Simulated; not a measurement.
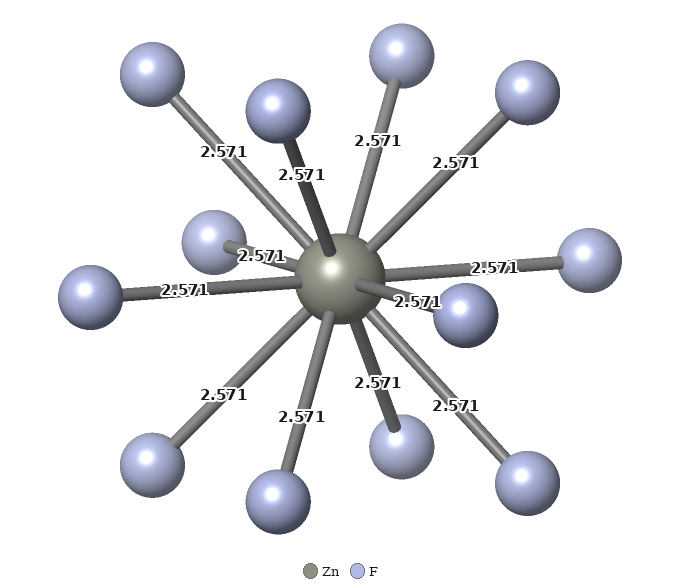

The surroundings of site Zn1 (at 0.000, 0.000, 0.000) in LiZnF$_{3}$ (Pm-3m), with bond lengths in Å.

Source of the atomic positions: coordinates from a relaxation with the program, DFT PBE, scalar-relativistic, plane waves, PAW; the starting structure was generated, so it need not be a known form of this composition.

```
Li Zn F
1.0
     3.63587    0.00000    0.00000
     0.00000    3.63587    0.00000
     0.00000    0.00000    3.63587
Li Zn F
1 1 3
Direct
  0.50000 0.50000 0.50000
  0.00000 0.00000 0.00000
  0.00000 0.50000 0.50000
  0.50000 0.50000 0.00000
  0.50000 0.00000 0.50000
```

Bond valence s = exp((R0 − d)/b), R0 fitted to published crystal structures with b = 0.37 Å; R0 in Å: Zn2+–F 1.615.

Question: Calculate the bond-valence sum of Zn1 from the bonds drawn.

Answer: 12 × 0.075 = 0.91 v.u., against a formal valence of 2: underbonded (bonds long for this ion) by 1.09.

Further R0 (Å): Li+–F 1.348.

Question: And over the whole structure?

Answer:
```tsv
site	x, y, z	formal valence	bond-valence sum	difference
Li1	0.500, 0.500, 0.500	+1	1.70	0.70
Zn1	0.000, 0.000, 0.000	+2	0.92	-1.08
F1	0.000, 0.500, 0.500	−1	0.87	-0.13
```

These sums include all anions within 5 Å. The global instability index (root mean square of the differences over all atoms) is 0.59 v.u.: above 0.2, which by the usual rule of thumb marks a strained structure, or a parameter that doesn't suit the bond. Cells relaxed with PBE tend to have slightly long bonds, which would lower such sums; a cell held at other lengths needn't follow.

The PBE cell relaxation behind this (5 atoms in its input) took 6.9 s (wall time) on one thread (processor not recorded). The program was a development build.
